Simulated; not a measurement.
**The puckered SnSe monolayer between two gates**

Wanted: Fermi level and gate voltage of the puckered SnSe monolayer as it is charged.

Calculated with an electronic-structure code; plane-wave DFT, PBE-D3(BJ), built-in PAW.

**1. The structure**

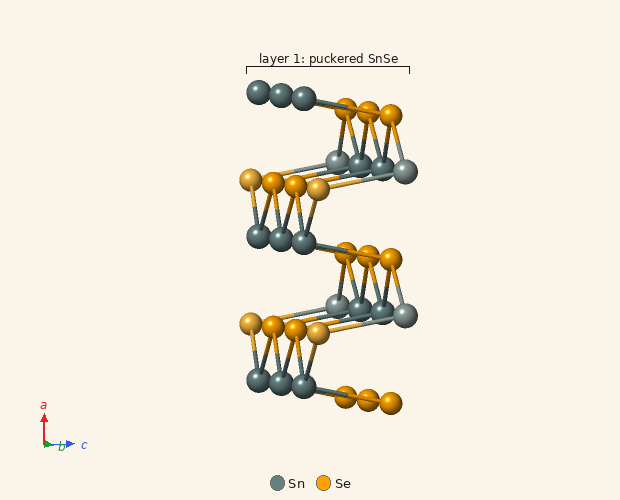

The starting structure, seen from the side, with the c axis across the page (tin teal, selenium orange). 2×2×1 cells are drawn. Some periodic images of atoms are drawn too.

The cell holds 4 atoms: 2 Sn and 2 Se. Cell: a = 4.400 Å, b = 4.290 Å, c = 36.594 Å, α = 90.0°, β = 90.0°, γ = 90.0°. Vacuum lies along c.

**2. Relaxing the slab**

The starting cell is a guess, so the in-plane lattice and the atoms are relaxed first, with the slab cut off from its images along the normal.

Contents of input.yaml:

```yaml
crystal:
  lattice:
    - [4.4, 0.0, 0.0]
    - [0.0, 4.29, 0.0]
    - [0.0, 0.0, 36.5935999985]
  atoms:
    - { symbol: Sn, position: [0.06, 0.0, 0.461829391] }
    - { symbol: Se, position: [0.44, 0.5, 0.4645621092] }
    - { symbol: Se, position: [0.94, 0.0, 0.5354378908] }
    - { symbol: Sn, position: [0.56, 0.5, 0.538170609] }
  periodic: [true, true, false]
kpoints:
  mp_grid: { grid: [8, 8, 1] }
hamiltonian:
  xc: pbe
  dispersion: d3bj
scf:
  occupations: { method: fermi_dirac, width: 0.05 }
  convergence: { dr2_threshold: 1.0e-09 }
relax:
  f_tol: 0.004
  max_steps: 90
  cell: {}
output:
  write_potential: true
  write_density: true
  volumetric_format: npy
```

Started as:

```console
$ dft run input.yaml --threads 4 --pin off --max-ram 16384MiB --backend cpu --events-out ev --progress --plain --runs-dir out
```

Numbers of over 12 decimals in the logs are rounded to 6 here.

Output:

```text
Warning: relax.cell: scf.convergence.dr2_threshold = 1e-9 eV is looser than the 2.44384949048e-10 eV advised for a relaxation that steers and ends on the stress (1e-10 eV for each atom of the cell: 4, times the square of relax.cell.stress_2d_tol = 0.05 N/m over 12.8 Å (the atoms' height at the walk's start and 5 Å past either face), 3.908e-2 GPa, over a crystal's default 0.05). What an SCF threshold leaves in a stress goes as its square root, and in the free energy as the threshold itself, and one threshold admits the most on a small cell: [figures from the program's tests cut] Set scf.convergence.dr2_threshold to 2.44384949048e-10 eV or tighter. [rest of the remark cut]
Engine: dft, aarch64-unknown-linux-gnu
Pseudopotentials: kind: paw
Pseudopotential: Sn, paw, valence charge 14, recommended cutoff 420 eV (normal), Sn.paw
Pseudopotential: Se, paw, valence charge 16, recommended cutoff 420 eV (normal), Se.paw
Functional definition: PBE
  parameter kappa = 0.804
  parameter beta = 0.066725
  exchange = pbe_x(kappa = kappa, mu = beta*pi^2/3)
  correlation = pbe_c(beta = beta)
Crystal: 4 atoms, lattice volume = 690.741 Å³
Basis set: ecut = 420 eV, 13555 PW (Γ), exchange–correlation on 60×60×500 points (8 copies of the dense FFT grid, shifted against one another)
Bands: 36, of which v1, the nominal top of the filled ones, is band 30 counted from 1 (29 counted from 0)
Symmetry: 4 space group operations
Space group: Pmn21 (ITA 31), of the structure as read, at distance tolerance 8.8e-5 Å
k-points: 25 of 64 (time reversal used)
Non-local potential: Sn, projectors of the file, l = 0: 2, l = 1: 2, l = 2: 2, l = 3: 2
Non-local potential: Se, projectors of the file, l = 0: 2, l = 1: 2, l = 2: 3, l = 3: 1
PAW form: soft (Blöchl's): semilocal exchange-correlation on the pseudo side does not see the compensation charge
PAW one-centre angular grid: Sn, 590 points (default); XC on 64 Gauss nodes
PAW one-centre angular grid: Se, 590 points (default); XC on 64 Gauss nodes
Initial density: superposition of atomic densities (neutral atoms: chi_scale 0, normalization atom), corrected by the library's trained network
Initial wavefunctions: pseudopotential atomic-orbital guess
Functional: x = pbe(κ = 0.804, μ = 0.219515), c = pbe(β = 0.066725)
SCF iter   1: F=—  HF=-22988.942436 eV  |F-HF|=—  |Δ(HF+E_count)|=         —  Δρ=7.27e-4  dr2=6.09e-3  ethr=1.77e-3  ⟨swp⟩=11.4  Hψ=4784  notcnv=0
preconditioner: auto → Resta (q_TF=auto, 1.816 Å⁻¹)  ε∞=1.6  [insulator: Δε(μ)=1.281 eV  Ē_g=8.505 eV  σ=0.050 eV  W_gap=1.00  n_scr=72 (ndim 8)  ℏωp=6.3 eV  f_vac=0.804  D(μ)=0.00/eV (n_scr^D=0)  ε∞_Penn≈1.6  vacuum switching on, ρ_ref=5.2e-3 e/Å³]
SCF iter   2: F=—  HF=-22988.937871 eV  |F-HF|=—  |Δ(HF+E_count)|=   4.56e-3  Δρ=3.80e-4  dr2=1.34e-3  ethr=1.02e-5  ⟨swp⟩=3.4  Hψ=2256  notcnv=0  defer=29
SCF iter   3: F=—  HF=-22988.938037 eV  |F-HF|=—  |Δ(HF+E_count)|=   1.65e-4  Δρ=1.64e-4  dr2=2.37e-4  ethr=2.24e-6  ⟨swp⟩=2.4  Hψ=1423  notcnv=0  defer=29
SCF iter   4: F=—  HF=-22988.938218 eV  |F-HF|=—  |Δ(HF+E_count)|=   1.81e-4  Δρ=5.77e-5  dr2=5.22e-5  ethr=3.95e-7  ⟨swp⟩=3.0  Hψ=1664  notcnv=0  defer=29
SCF iter   5: F=—  HF=-22988.938175 eV  |F-HF|=—  |Δ(HF+E_count)|=   4.33e-5  Δρ=2.15e-5  dr2=4.04e-6  ethr=8.69e-8  ⟨swp⟩=3.5  Hψ=1561  notcnv=0  defer=29
SCF iter   6: F=—  HF=-22988.938131 eV  |F-HF|=—  |Δ(HF+E_count)|=   4.35e-5  Δρ=8.14e-6  dr2=7.22e-7  ethr=6.73e-9  ⟨swp⟩=3.0  Hψ=1810  notcnv=0  defer=28
SCF iter   7: F=—  HF=-22988.938131 eV  |F-HF|=—  |Δ(HF+E_count)|=   4.38e-8  Δρ=1.96e-6  dr2=3.31e-8  ethr=1.20e-9  ⟨swp⟩=2.9  Hψ=1823  notcnv=0  defer=28
SCF iter   8: F=—  HF=-22988.938131 eV  |F-HF|=—  |Δ(HF+E_count)|=   7.44e-8  Δρ=4.40e-7  dr2=3.32e-9  ethr=5.52e-11  ⟨swp⟩=3.0  Hψ=1845  notcnv=0  defer=28
SCF iter   9: F=-22988.938131 eV  HF=-22988.938131 eV  |F-HF|=2.61e-9  |Δ(HF+E_count)|=  8.99e-10  Δρ=1.79e-7  dr2=3.54e-10  ethr=1.67e-12  ⟨swp⟩=11.1  Hψ=5835  notcnv=0
SCF 1 converged in 9 iterations: F = -22988.938131 eV  dr2 = 3.54e-10
  greatest PAW one-centre occupation: 1.000 electrons in one spin orbital (limit 2), on the Se atom at site 1 (counted from 0), in its partial waves of l = 2
relax step   1: F+E_penalty+E_count = -22988.93813124 eV  Δ(F+E_penalty+E_count) = +0.000e0 eV  max|allowed force component| = 7.016e-1 eV/Å  Δτ_max = 0.0000 Å  P = +2.214 N/m  Ω = 690.741 Å³  fix = [c, alpha, beta]  reactions: c +0.000 N/m  (9 SCF iters, accepted)
Crystal: 4 atoms, lattice volume = 695.783 Å³
Basis set: ecut = 420 eV, 13639 PW (Γ), exchange–correlation on 60×60×500 points (8 copies of the dense FFT grid, shifted against one another)
Initial density: handed on by an earlier stage of this run
Initial wavefunctions: those handed on with the density
iter 1 solved again at ethr=2.62e-4 eV; its pass at ethr=3.10e-3 eV (dr2=1.57e-1 eV) is discarded
SCF iter   1: F=—  HF=-22989.078728 eV  |F-HF|=—  |Δ(HF+E_count)|=         —  Δρ=3.57e-3  dr2=1.58e-1  ethr=2.62e-4  ⟨swp⟩=2.4  Hψ=5390  notcnv=0
preconditioner: auto → Resta (q_TF=auto, 1.813 Å⁻¹)  ε∞=1.6  [insulator: Δε(μ)=1.243 eV  Ē_g=8.112 eV  σ=0.050 eV  W_gap=1.00  n_scr=72 (ndim 8)  ℏωp=6.3 eV  f_vac=0.800  D(μ)=0.00/eV (n_scr^D=0)  ε∞_Penn≈1.6  vacuum switching on, ρ_ref=4.8e-3 e/Å³]
SCF iter   2: F=—  HF=-22989.045833 eV  |F-HF|=—  |Δ(HF+E_count)|=   3.29e-2  Δρ=1.99e-3  dr2=2.63e-2  ethr=2.62e-4  ⟨swp⟩=4.3  Hψ=1812  notcnv=0
SCF iter   3: F=—  HF=-22989.043691 eV  |F-HF|=—  |Δ(HF+E_count)|=   2.14e-3  Δρ=8.53e-4  dr2=5.49e-3  ethr=4.38e-5  ⟨swp⟩=3.4  Hψ=1830  notcnv=0
SCF iter   4: F=—  HF=-22989.043725 eV  |F-HF|=—  |Δ(HF+E_count)|=   3.44e-5  Δρ=1.76e-4  dr2=2.74e-4  ethr=9.14e-6  ⟨swp⟩=3.2  Hψ=1646  notcnv=0
SCF iter   5: F=—  HF=-22989.043770 eV  |F-HF|=—  |Δ(HF+E_count)|=   4.44e-5  Δρ=5.20e-5  dr2=2.01e-5  ethr=4.56e-7  ⟨swp⟩=2.5  Hψ=1482  notcnv=0
SCF iter   6: F=—  HF=-22989.043766 eV  |F-HF|=—  |Δ(HF+E_count)|=   4.11e-6  Δρ=1.96e-5  dr2=3.43e-6  ethr=3.36e-8  ⟨swp⟩=3.8  Hψ=2086  notcnv=0
SCF iter   7: F=—  HF=-22989.043720 eV  |F-HF|=—  |Δ(HF+E_count)|=   4.58e-5  Δρ=3.90e-6  dr2=1.01e-7  ethr=5.72e-9  ⟨swp⟩=3.8  Hψ=1897  notcnv=0
SCF iter   8: F=—  HF=-22989.043720 eV  |F-HF|=—  |Δ(HF+E_count)|=   1.71e-7  Δρ=1.22e-6  dr2=8.38e-9  ethr=1.69e-10  ⟨swp⟩=3.0  Hψ=1529  notcnv=0
SCF iter   9: F=-22989.043720 eV  HF=-22989.043720 eV  |F-HF|=7.09e-10  |Δ(HF+E_count)|=   3.27e-8  Δρ=2.77e-7  dr2=4.07e-10  ethr=1.67e-12  ⟨swp⟩=11.7  Hψ=6031  notcnv=0
SCF 2 converged in 9 iterations: F = -22989.043720 eV  dr2 = 4.07e-10
[...]
SCF iter   7: F=—  HF=-22989.092990 eV  |F-HF|=—  |Δ(HF+E_count)|=   2.50e-7  Δρ=1.12e-6  dr2=1.02e-8  ethr=3.28e-10  ⟨swp⟩=3.4  Hψ=1595  notcnv=0
SCF iter   8: F=-22989.092990 eV  HF=-22989.092990 eV  |F-HF|=6.18e-9  |Δ(HF+E_count)|=   2.26e-8  Δρ=3.56e-7  dr2=6.19e-10  ethr=1.67e-12  ⟨swp⟩=11.8  Hψ=6325  notcnv=0
SCF 3 converged in 8 iterations: F = -22989.092990 eV  dr2 = 6.19e-10
relax step   3: F+E_penalty+E_count = -22989.09298992 eV  Δ(F+E_penalty+E_count) = -4.927e-2 eV  max|allowed force component| = 4.153e-2 eV/Å  Δτ_max = 0.0932 Å  P = +0.158 N/m  Ω = 696.473 Å³  energy of the carried Pulay correction = -1.557e-4 eV  fix = [c, alpha, beta]  reactions: c +0.000 N/m  (8 SCF iters, accepted)
[...]
relax step   4: F+E_penalty+E_count = -22989.09541269 eV  Δ(F+E_penalty+E_count) = -2.423e-3 eV  max|allowed force component| = 2.226e-2 eV/Å  Δτ_max = 0.0200 Å  P = +0.103 N/m  Ω = 700.410 Å³  energy of the carried Pulay correction = -2.619e-4 eV  fix = [c, alpha, beta]  reactions: c +0.000 N/m  (7 SCF iters, accepted)
[...]
relax step   5: F+E_penalty+E_count = -22989.09659302 eV  Δ(F+E_penalty+E_count) = -1.180e-3 eV  max|allowed force component| = 5.654e-3 eV/Å  Δτ_max = 0.0095 Å  P = +0.011 N/m  Ω = 703.043 Å³  energy of the carried Pulay correction = -3.326e-4 eV  fix = [c, alpha, beta]  reactions: c +0.000 N/m  (7 SCF iters, accepted)
[...]
relax step   6: F+E_penalty+E_count = -22989.09682197 eV  Δ(F+E_penalty+E_count) = -2.289e-4 eV  max|allowed force component| = 1.920e-3 eV/Å  Δτ_max = 0.0042 Å  P = +0.017 N/m  Ω = 703.288 Å³  energy of the carried Pulay correction = -3.392e-4 eV  fix = [c, alpha, beta]  reactions: c +0.000 N/m  (7 SCF iters, accepted)
Basis set: ecut = 420 eV, 13775 PW (Γ), exchange–correlation on 64×60×500 points (8 copies of the dense FFT grid, shifted against one another)
Initial wavefunctions: pseudopotential atomic-orbital guess (no wavefunctions were taken with the density)
iter 1 solved again at ethr=8.34e-7 eV; its pass at ethr=3.10e-3 eV (dr2=5.01e-4 eV) is discarded
SCF iter   1: F=—  HF=-22989.087358 eV  |F-HF|=—  |Δ(HF+E_count)|=         —  Δρ=1.45e-4  dr2=3.55e-6  ethr=8.34e-7  ⟨swp⟩=5.9  Hψ=7942  notcnv=0
preconditioner: auto → Resta (q_TF=auto, 1.810 Å⁻¹)  ε∞=1.6  [insulator: Δε(μ)=1.243 eV  Ē_g=8.233 eV  σ=0.050 eV  W_gap=1.00  n_scr=72 (ndim 8)  ℏωp=6.3 eV  f_vac=0.805  D(μ)=0.00/eV (n_scr^D=0)  ε∞_Penn≈1.6  vacuum switching on, ρ_ref=4.9e-3 e/Å³]
SCF iter   2: F=—  HF=-22989.093694 eV  |F-HF|=—  |Δ(HF+E_count)|=   6.34e-3  Δρ=7.25e-5  dr2=8.80e-7  ethr=5.92e-9  ⟨swp⟩=4.5  Hψ=2054  notcnv=0
SCF iter   3: F=—  HF=-22989.096915 eV  |F-HF|=—  |Δ(HF+E_count)|=   3.22e-3  Δρ=1.15e-5  dr2=2.06e-7  ethr=1.47e-9  ⟨swp⟩=3.1  Hψ=1338  notcnv=0
SCF iter   4: F=—  HF=-22989.097102 eV  |F-HF|=—  |Δ(HF+E_count)|=   1.86e-4  Δρ=2.55e-6  dr2=9.43e-9  ethr=3.43e-10  ⟨swp⟩=3.1  Hψ=1546  notcnv=0
iter 5 met the thresholds in force, and the SCF goes on: an eigenvalue changes by 9.84 meV, over its tolerance of 1.10 meV (output.eigenvalues, Limitations)
SCF iter   5: F=-22989.097124 eV  HF=-22989.097123 eV  |F-HF|=1.14e-6  |Δ(HF+E_count)|=   2.14e-5  Δρ=4.28e-7  dr2=7.48e-10  ethr=1.67e-12  ⟨swp⟩=15.2  Hψ=7711  notcnv=0
iter 6 met the thresholds in force, and the SCF goes on: an eigenvalue changes by 1.11 meV, over its tolerance of 1.03 meV (output.eigenvalues, Limitations)
SCF iter   6: F=-22989.097124 eV  HF=-22989.097124 eV  |F-HF|=7.48e-8  |Δ(HF+E_count)|=   1.07e-6  Δρ=1.21e-7  dr2=1.53e-10  ethr=1.25e-12  ⟨swp⟩=8.2  Hψ=5548  notcnv=0
Mixer restart at iter 6: flushing history
SCF iter   7: F=-22989.097124 eV  HF=-22989.097124 eV  |F-HF|=5.46e-10  |Δ(HF+E_count)|=   7.52e-8  Δρ=1.68e-7  dr2=4.57e-10  ethr=1.00e-12  ⟨swp⟩=8.0  Hψ=5552  notcnv=0
SCF 7 converged in 7 iterations: F = -22989.097124 eV  dr2 = 4.57e-10
relax step   7: F+E_penalty+E_count = -22989.09712419 eV  Δ(F+E_penalty+E_count) = -3.022e-4 eV  max|allowed force component| = 1.873e-3 eV/Å  Δτ_max = 0.0000 Å  P = +0.015 N/m  Ω = 703.288 Å³  fix = [c, alpha, beta]  reactions: c +0.000 N/m  stress off target by 2.91e-2 N/m on what of the cell is left free  SCF on the basis re-selected at this cell (its energy is not comparable with the rows above)  (7 SCF iters)
basis re-selected at this cell: Δ(F+E_penalty+E_count) = -3.022e-4 eV, ΔP = -0.002 N/m vs the last step (what re-selecting the basis moved, of the pressure what is left beyond the Pulay correction that the steps carried, after the strain that the cell walked since its last selection, with what the two solves' SCF thresholds leave and, on support functions, any second-order correction that the steps lacked; it is no measure of the basis error at this ecutwfc). The dense FFT grid was sized anew with the basis: this SCF ran on 32×30×250 points, the steps before it on 30×30×250, so part of this shift can come from that change (see relax.cell in the input reference). [rest of the remark cut]
SCF converged after 7 iterations
an eigenvalue changed by more than its tolerance at an iteration that met the thresholds in force, so the SCF went on 2 times, its first undamped step at iteration 6: the last check found none over its tolerance
Free energy (F): -22989.097124 eV
Harris-Foulkes:  -22989.097124 eV  (|F-HF|=5.46e-10)
Internal energy: -22989.097124 eV  (E = F + TS)
E sigma→0 (E₀):  -22989.097124 eV
Entropy (-TS):   -0.000000 eV (-0.000 meV/atom)
Fermi energy:    -3.904494 eV
--- Per-component energies (eV) ---
  E_band       = -1734.013851
  E_kinetic    = 605.733138
  E_local      = -134091.302500  (includes V_loc(G=0)·N_el)
  E_nonlocal   = -1257.186889
  E_hartree    = 66829.510865
  E_xc         = -973.700565
  E_vxc        = -387.667315  (∫ρ·V_xc dr)
  E_paw        = -12089.027802  (= ΣΔE_a)
  E_vpaw       = -262.611914  (= ΣTr[D̂ρ^β])
  E_aug_tail   = -0.001173  (compensation charges beyond the density's cutoff)
  E_ewald      = 57987.825137
  E_disp       = -0.947336  (pairwise vdW)
  E_smearing   = -0.000000  (= −TS)
  E_closure    = 0.000000  (closes the sum)
  Σ components = -22989.097124   (vs F -22989.097124, Δ=0.00e0)
--- Forces (eV/Å), atoms counted from 1 ---
  atom   1  Sn    -0.00187286     0.00000000    -0.00112742
  atom   2  Se     0.00187329     0.00000000     0.00170036
  atom   3  Se     0.00187329     0.00000000    -0.00170036
  atom   4  Sn    -0.00187286     0.00000000     0.00112742
  max |Σ_I F_I| component: 8.54e-7 eV/Å
--- 2D stress c σ (N/m, compression-positive) ---
        0.029100       0.000000       0.000000
        0.000000       0.000623       0.000000
        0.000000       0.000000       0.000000
  P = ½ c Tr σ = 0.0149 N/m
--- Band table (eV; the first three rows and the last of 25) ---
  k-point 0: bands = [... 26 lower, -7.3116, -6.1196, -6.1109, -4.8122, -2.9549, -1.3298, -0.8949, -0.5847, ... 2 higher]
  k-point 1: bands = [... 26 lower, -7.1637, -6.1415, -5.8156, -4.8830, -2.8732, -1.2733, -1.0584, -0.9990, ... 2 higher]
  k-point 2: bands = [... 26 lower, -6.8257, -6.0391, -5.3060, -5.1103, -2.6011, -2.4072, -1.6926, -1.1690, ... 2 higher]
  k-point 24: bands = [... 26 lower, -7.5933, -7.5933, -6.0055, -6.0055, -1.2325, -1.2325, 0.1322, 0.1322, ... 2 higher]
  the weakly bound empty levels are not read free of the cell's end (no_gap_told)
--- Relaxed structure (6 steps of the walk, 6 accepted, 1 SCFs on fresh bases) ---
  F+E_penalty+E_count = -22989.09712419 eV   max|allowed force component| = 1.873e-3 eV/Å   (the final SCF, on the basis selected at the relaxed cell)
  cell:  # Å, volume = 703.2883 Å³
    - [4.503670, 0.0, 0.0]
    - [0.0, 4.267383, 0.0]
    - [0.0, 0.0, 36.5935999985]
  atoms:
    - { symbol: Sn, position: [0.038272, 0.0, 0.460865] }
    - { symbol: Se, position: [0.461728, 0.500000, 0.465255] }
    - { symbol: Se, position: [0.961728, 0.0, 0.534745] }
    - { symbol: Sn, position: [0.538272, 0.500000, 0.539135] }
```

It took 2 min on 4 threads of Arm Neoverse V1, shared host; peak memory 1.2 GiB.

The steps of the relaxation:

```
step  energy less that of the first step (eV)  largest force component (eV/Å)  volume (Å³)
   1                                   0.0000                          0.7016       690.74
   2                                  -0.1056                          0.4578       695.78
   3                                  -0.1549                          0.0415       696.47
   4                                  -0.1573                          0.0223       700.41
   5                                  -0.1585                          0.0057       703.04
   6                                  -0.1587                          0.0019       703.29
  7*                                  -0.1590                          0.0019       703.29
```

Relaxation steps marked * repeat the geometry before them on a plane-wave basis chosen anew for their cell, so energy and pressure can jump there.

The run keeps the 4 symmetry operations that it works with, so distortions that break them were not tested.

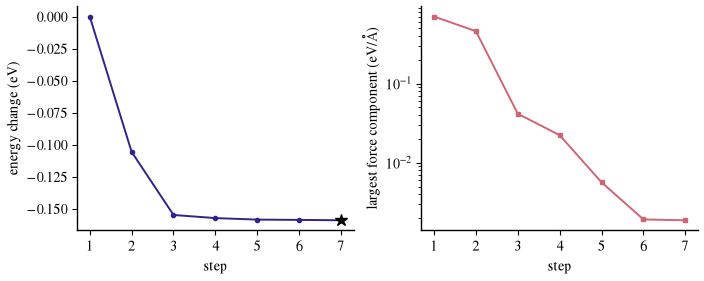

Energy and largest force along the relaxation. Stars mark steps on a basis chosen anew.

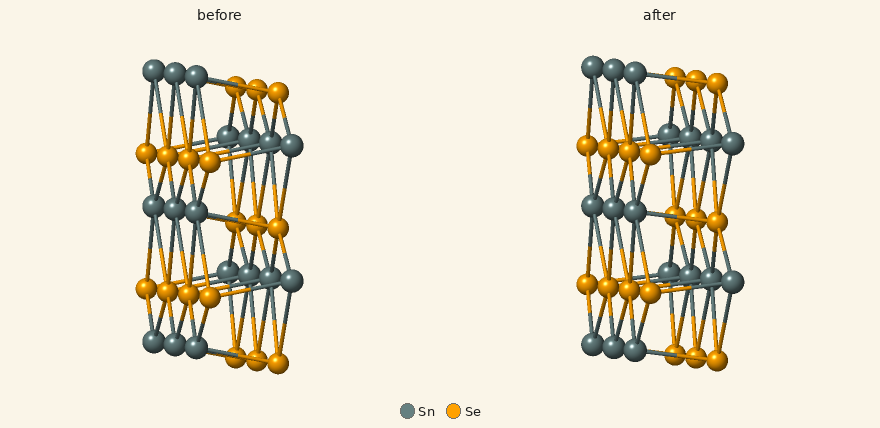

The structure before and after the relaxation, drawn at the same scale.

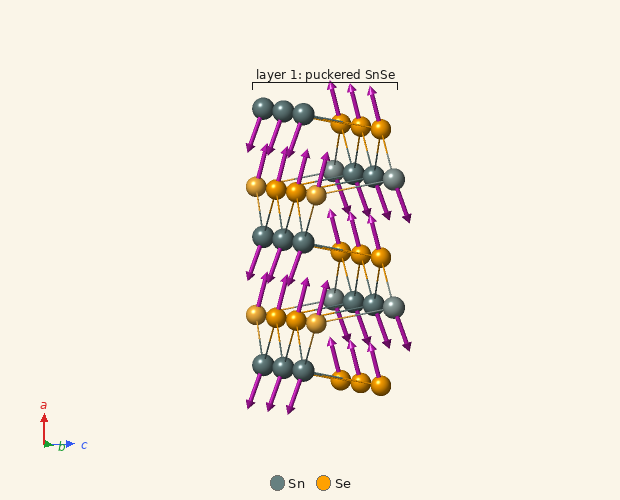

Displacements in the relaxation, exaggerated, measured against the changing cell; the longest in the cell stands for 0.10 Å. 2×2×1 cells are drawn. Some periodic images of atoms are drawn too.

```
cell as run  before  after  change
      a (Å)   4.400  4.504  +2.4 %
      b (Å)   4.290  4.267  -0.5 %
```

The atoms that moved most (Å, along periodic axes as changes of fractional coordinates times the final cell, across vacuum about the mean position):

```
atom      dx     dy      dz  length
 Sn4  -0.098  0.000   0.035   0.104
 Sn1  -0.098  0.000  -0.035   0.104
 Se3   0.098  0.000  -0.025   0.101
 Se2   0.098  0.000   0.025   0.101
```

The relaxed structure:

```xyz
4
Lattice="4.5037 0.0000 0.0000 0.0000 4.2674 0.0000 0.0000 0.0000 36.5936" Properties=species:S:1:pos:R:3
Sn    0.1724    0.0000   16.8647
Se    2.0795    2.1337   17.0254
Se    4.3313    0.0000   19.5682
Sn    2.4242    2.1337   19.7289
```

The lattice constant a goes from 4.400 to 4.504 Å.

(Continued in part 2 of 4.)

[Logs are printed without paths, hosts, clocks, repeated set-up lines and the standing remarks that a program may print on its own settings, such as how far it seeks lower states.]

[Hosts, paths, dates, database ids (printed as entryN), source tags and the programs' standing remarks are cut or masked in the printed files.]

[Maps of the electrostatic potential energy from the program leave out the sawtooth potential of an applied field or a dipole correction, so their vacuum need not be flat; planar profiles and work functions include it.]
